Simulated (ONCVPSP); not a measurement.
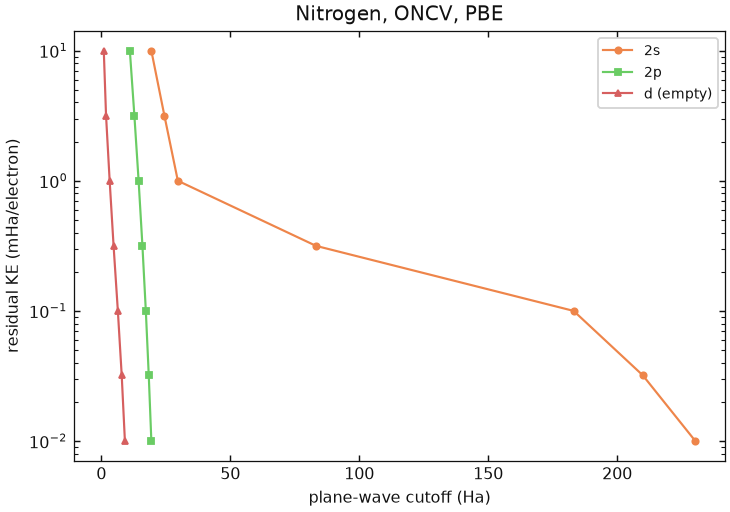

*Residual kinetic energy of the pseudo-waves (the first of each channel, and further valence shells) beyond the plane-wave cutoff, as the generator prints it.*

- Hardest wave at 1 mHa per electron: 2s, with rc = 0.75 bohr and qcut = 9.9 1/bohr. The optimisation minimises, but can't always remove, the kinetic energy above qcut²/2 = 49.0 Ha, and a larger rc would as a rule soften the wave at some cost in transferability.
- Cutoffs for the occupied states: 30 Ha for 1 mHa and 183 Ha for 0.1 mHa per electron. The first is set by 2s.
- Cutoffs for 1 mHa per electron: 2s: 30 Ha; 2p: 14 Ha; d (empty): 3.2 Ha. The potential isn't sound: its ghost test gives GHOST(-) flagged for s at -279.2 eV; GHOST(+) flagged for p at 108.8 eV, d at 25.0 eV.

**N: pseudopotential generation**

System: nitrogen (N, Z = 7), core [He], reference valence 2s1 2p4, valence charge 5.
Method: ONCV potential, PBE, scalar-relativistic, made with ONCVPSP 4.0.1.

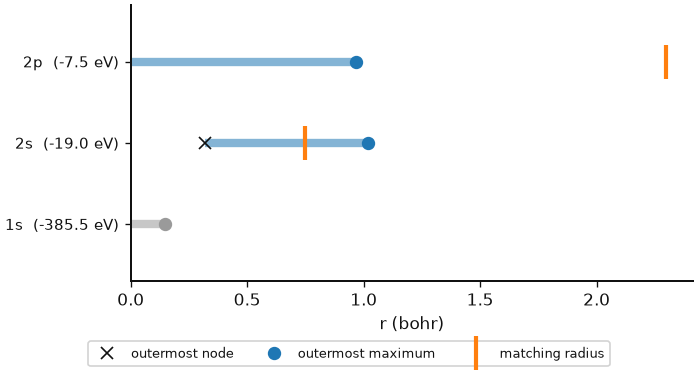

*Outer shells of the all-electron reference atom: each bar runs from the outermost node (or the nucleus) to the outermost maximum of u(r); the tick is the radius chosen for the pseudo-wave. Shells without a tick have no pseudo-wave of their own. Levels, nodes and maxima are from ld1.x, scalar-relativistic.*

- Radii against the shells: 2s: 0.75 bohr, between node and maximum; 2p: 2.30 bohr, outside the maximum.

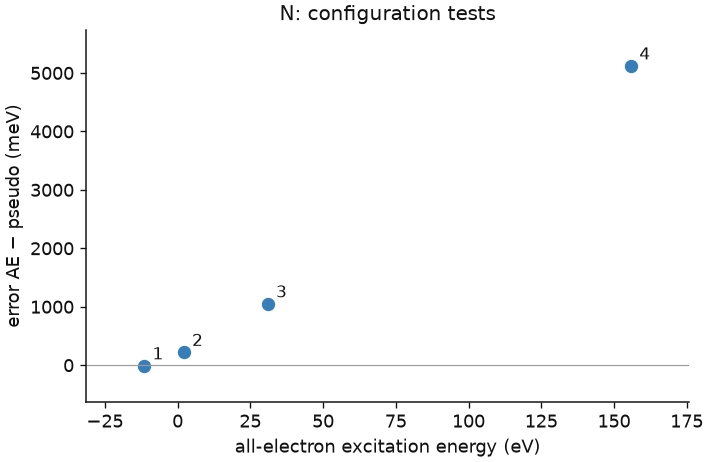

*Errors, all-electron minus pseudo, of the energies of valence configurations relative to the unpolarised reference 2s1 2p4. Points: 1 = 2s2 2p3; 2 = 2s2 2p2; 3 = 2s2 2p1; 4 = 2s1 2p0.*

- Worst configuration: 2s1 2p0 (charge +4): the error is +5116 meV on an all-electron energy of +155.83 eV relative to the reference, or 3.3 %.
- Configurations within 10 meV and within 50 meV: 0 and 1 of 4.
- Errors in meV: 2s2 2p3: -15; 2s2 2p2: +216; 2s2 2p1: +1045; 2s1 2p0: +5116.

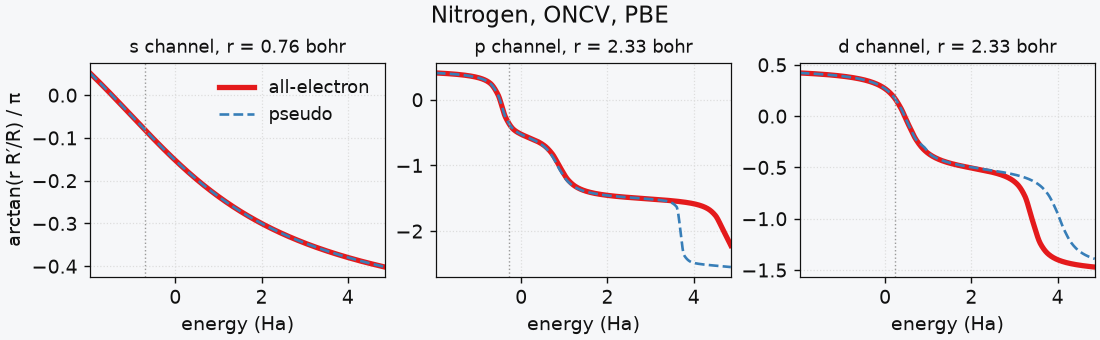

*Unwrapped phase arctan(r R′/R) in units of π against energy, all-electron (solid) and pseudo (dashed); the pseudo phase is matched to the all-electron one at the reference energy. Here R(r) is the radial function. A near-vertical step is a level narrower than the spacing of the points behind the curves. The dotted line marks the reference energy of the channel. Not drawn: f: not judged.*

- Range over which the phases agree within 0.05 rad: s: over the whole range drawn; p: up to about 0.5 Ha; d: up to about 0.9 Ha.
- Ghost states: Going away from the reference energies, the phases part by more than π/2 in: p at about 3.7 Ha (above its reference energy, pseudo phase lower, at the flagged ghost); d at about 3.5 Ha (above its reference energy, pseudo phase higher). Such a step is either a state that only one of the two atoms has or an ordinary level shifted in energy. The separate test gives: GHOST(-) flagged for s at -279.2 eV; GHOST(+) flagged for p at 108.8 eV, d at 25.0 eV. The bound ghosts lie below the range of the plot.

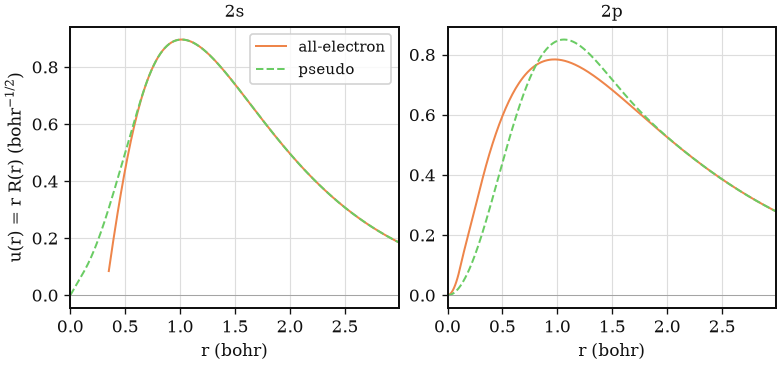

*Partial waves u(r) = r R(r), all-electron (solid) and pseudo (dashed). The innermost oscillations of some all-electron curves aren't drawn. Reference configuration 2s1 2p4.*

- Matching radii: 2s at 0.75 bohr; 2p at 2.30 bohr. The curves merge smoothly, so the plot gives these only roughly.
- Nodes of the pseudo-waves: 2s has no node; 2p has no node.

These pictures come from the run below.

The input:
```
# ATOM AND REFERENCE CONFIGURATION
# atsym  z   nc   nv     iexc    psfile
  N 7.00    1    2        4      upf
#
#   n    l    f
    1    0    2.00
    2    0    1.00
    2    1    4.00
#
# PSEUDOPOTENTIAL AND OPTIMIZATION
# lmax
    2
#
#   l,   rc,      ep,       ncon, nbas, qcut
    0    0.75    0.00    4    7    9.90
    1    2.30    0.00    4    8    6.90
    2    2.30    0.23    4    7    4.80
#
# LOCAL POTENTIAL
# lloc, lpopt,  rc(5),   dvloc0
    4    5    0.50    2.00
#
# VANDERBILT-KLEINMAN-BYLANDER PROJECTORs
# l, nproj, debl
    0    2    1.10
    1    2    2.90
    2    1    0.90
#
# MODEL CORE CHARGE
# icmod, fcfact, rcfact
    3    4.25    1.50
#
# LOG DERIVATIVE ANALYSIS
# epsh1, epsh2, depsh
   -2.00    5.00    0.02
#
# OUTPUT GRID
# rlmax, drl
    6.00    0.01
#
# TEST CONFIGURATIONS
# ncnf
    4
# nvcnf
#   n    l    f
    2
    2    0    2.00
    2    1    3.00
#
    2
    2    0    2.00
    2    1    2.00
#
    2
    2    0    2.00
    2    1    1.00
#
    2
    2    0    1.00
    2    1    0.00
#
```

Launched with:
```bash
oncvpsp.x < N.dat > N.out
```

Output (extracts):
```
ONCVPSP  (Optimized Norm-Conservinng Vanderbilt PSeudopotential)
scalar-relativistic version 4.0.1

#   n    l    f        energy (Ha)
    1    0    2.00    -1.4168682E+01
    2    0    1.00    -6.9934346E-01
    2    1    4.00    -2.7594888E-01

Reference configufation results
  iterations    24
  all-electron total energy (Ha)   -5.40301448D+01

Begin loop to  construct optimized pseudo wave functions
and semi-local pseudopoentials for all angular momenta

   Wellstate for l =  0  n =  3
     eigenvalue =   0.4007
     asymptotic potential =   0.9007
     half-point radius =  4.0755

Calculating optimized projector #   1

 for l=   0

    Fraction of norm inside rc  0.145885
    Optimizing pswf for qcut=   9.91 a_B^-1,  ecut=  49.08 Ha
    Residual kinetic energy error=  4.24D-04 Ha

    Energy error per electron        Cutoff
         Ha          eV             Ha
         0.01000     0.27211       19.40
         0.00100     0.02721       29.67
         0.00010     0.00272      183.12
         0.00001     0.00027      230.31

Calculating optimized projector #   2

 for l=   0

    Fraction of norm inside rc  0.036609
    Optimizing pswf for qcut=   9.91 a_B^-1,  ecut=  49.08 Ha
    Residual kinetic energy error=  2.51D-04 Ha

    Energy error per electron        Cutoff
         Ha          eV             Ha
         0.01000     0.27211       17.18
         0.00100     0.02721       32.97
         0.00010     0.00272      133.04
         0.00001     0.00027      299.71

   Wellstate for l =  1  n =  5
     eigenvalue =   2.6241
     asymptotic potential =   3.1241
     half-point radius =  4.3198

Calculating optimized projector #   1

 for l=   1

    Fraction of norm inside rc  0.857270
    Optimizing pswf for qcut=   6.89 a_B^-1,  ecut=  23.75 Ha
    Residual kinetic energy error=  3.10D-08 Ha

    Energy error per electron        Cutoff
         Ha          eV             Ha
         0.01000     0.27211       11.07
         0.00100     0.02721       14.47
         0.00010     0.00272       17.26
         0.00001     0.00027       19.40

Calculating optimized projector #   2

 for l=   1

    Fraction of norm inside rc  0.196293
    Optimizing pswf for qcut=   6.89 a_B^-1,  ecut=  23.75 Ha
    Residual kinetic energy error=  3.63D-06 Ha

    Energy error per electron        Cutoff
         Ha          eV             Ha
         0.01000     0.27211       14.08
         0.00100     0.02721       17.69
         0.00010     0.00272       20.38
         0.00001     0.00027       23.03

   Wellstate for l =  2  n =  3
     eigenvalue =   0.2300
     asymptotic potential =   0.7300
     half-point radius =  8.0786

Calculating optimized projector #   1

 for l=   2

    Fraction of norm inside rc  0.036766
    Optimizing pswf for qcut=   4.80 a_B^-1,  ecut=  11.53 Ha
    Residual kinetic energy error=  1.18D-06 Ha

    Energy error per electron        Cutoff
         Ha          eV             Ha
         0.01000     0.27211        0.96
         0.00100     0.02721        3.24
         0.00010     0.00272        6.42
         0.00001     0.00027        9.15

Construct Vanderbilt / Kleinmman-Bylander projectors

B matrix Hermiticity error, ll=   0
   1   2    3.4804E-05

  Orthonormal projector coefficients -4.6954E+01  8.4579E+00

B matrix Hermiticity error, ll=   1
   1   2    4.0627E-05

  Orthonormal projector coefficients -8.6666E+00 -9.3493E-01

Model core correction analysis
  based on d2Exc/dn_idn_j

d2excae - all-electron derivatives

   -5.361796D-02   -4.535049D-02
   -4.535391D-02   -4.243756D-02

d2excps - pseudofunction derivatives with no core correction

   -5.167546D-02   -4.655292D-02
   -4.655444D-02   -4.301493D-02

rms 2nd derivative error    1.322287E-03

rmatch, rhocmatch    0.4834    4.0932

Teter function model core charge with specified parameters

d2excps - pseudofunction derivatives with core correction

   -5.046286D-02   -4.582342D-02
   -4.582515D-02   -4.268895D-02

rms 2nd derivative error    1.617374E-03

Pseudoatom total energy   -9.015229

Diagnostic tests using Vanderbilt-Kleinman-Bylander pseudopotentials
  1 or more projectors used as specified by nproj input data

   l    rcore       rmatch      e in        delta e   norm test  slope test

   0   0.7525286   0.7753770  -0.6993435   0.0000002   1.0000428   1.0000276
   0   0.7525286   0.7753770   0.4006565   0.0000461   1.0001904   1.0001904

   1   2.3032729   2.3732052  -0.2759489  -0.0000004   1.0000284   1.0000316
   1   2.3032729   2.3732052   2.6240511   0.0000009   1.0001011   1.0001011

   2   2.3032729   2.3732052   0.2300000   0.0000021   1.0000006   1.0000006

 Testing for bound ghosts
   n   l    E NL Schr. Eq   E Basis Diag.   E Cutoff

       0                      -10.259588    327.80  WARNING - GHOST(-)
   1   0       -0.699343       -0.497537    327.80

   2   1       -0.275949       -0.275718     57.08

 Testing for highly-localized positive-energy ghosts
       l    <radius>/rc     E Basis Diag.   E Cutoff

       1        0.846105        4.000047     57.08  WARNING - GHOST(+)

       2        0.329008        0.918520     34.07  WARNING - GHOST(+)

Test configuration 0

   n   l     f        eae           eps        diff
   1   0  2.0000  -14.16868230
   2   0  1.0000   -0.69934346   -0.69934328    1.76D-07
   2   1  4.0000   -0.27594888   -0.27594927   -3.98D-07

    Total energies and differences
      AE_ref= -5.40301448D+01  AE_tst= -5.40301448D+01  dif=  0.00D+00
      PS_ref= -9.01522939D+00  PS_tst= -9.01522939D+00  dif= -1.12D-13
      PSP excitation error=  1.12D-13

Test configuration 1

   n   l     f        eae           eps        diff
   1   0  2.0000  -14.13822183
   2   0  2.0000   -0.68290674   -0.67885033    4.06D-03
   2   1  3.0000   -0.26054783   -0.25761893    2.93D-03

    Total energies and differences
      AE_ref= -5.40301448D+01  AE_tst= -5.44530351D+01  dif= -4.23D-01
      PS_ref= -9.01522939D+00  PS_tst= -9.43757134D+00  dif= -4.22D-01
      PSP excitation error= -5.48D-04

Test configuration 2

   n   l     f        eae           eps        diff
   1   0  2.0000  -14.76144207
   2   0  2.0000   -1.19296401   -1.18189460    1.11D-02
   2   1  2.0000   -0.76027961   -0.74393619    1.63D-02

    Total energies and differences
      AE_ref= -5.40301448D+01  AE_tst= -5.39535657D+01  dif=  7.66D-02
      PS_ref= -9.01522939D+00  PS_tst= -8.94656565D+00  dif=  6.87D-02
      PSP excitation error=  7.92D-03

Test configuration 3

   n   l     f        eae           eps        diff
   1   0  2.0000  -15.57681778
   2   0  2.0000   -1.80659260   -1.77842527    2.82D-02
   2   1  1.0000   -1.37852229   -1.32972743    4.88D-02

    Total energies and differences
      AE_ref= -5.40301448D+01  AE_tst= -5.28932188D+01  dif=  1.14D+00
      PS_ref= -9.01522939D+00  PS_tst= -7.91671391D+00  dif=  1.10D+00
      PSP excitation error=  3.84D-02

Test configuration 4

   n   l     f        eae           eps        diff
   1   0  2.0000  -17.63581567
   2   0  1.0000   -3.21824888   -3.13571830    8.25D-02

    Total energies and differences
      AE_ref= -5.40301448D+01  AE_tst= -4.83032091D+01  dif=  5.73D+00
      PS_ref= -9.01522939D+00  PS_tst= -3.47657017D+00  dif=  5.54D+00
      PSP excitation error=  1.88D-01
```

Results in brief:

- outcome: generated, with a ghost state
- cutoffs needed: 30 Ha and 183 Ha (the cutoffs at which the residual kinetic energy of the hardest occupied pseudo-wave falls to 1 and 0.1 mHa per electron)
- ghost test: GHOST(-) flagged for s at -279.2 eV; GHOST(+) flagged for p at 108.8 eV, d at 25.0 eV
- largest excitation error: +5116 meV (all-electron minus pseudo) for 2s1 2p0, out of 4 test configurations
- rms error of d²Exc/dni dnj: 1.32 mHa without and 1.62 mHa with the model core
- range over which the phases arctan(r R′/R) at the test radius agree within 0.05 rad (a looser test near the poles than one of phase shifts): s: over the whole range computed; p: up to about 0.5 Ha; d: up to about 0.9 Ha; f: not judged, local potential alone
- hardware: 1 CPU thread, shared host
- wall time: 1.9 s

Notes:

The potential has a bound ghost state, so it can't be used as it stands. An excitation error of 5116 meV in its own tests makes this a poorly transferable potential.
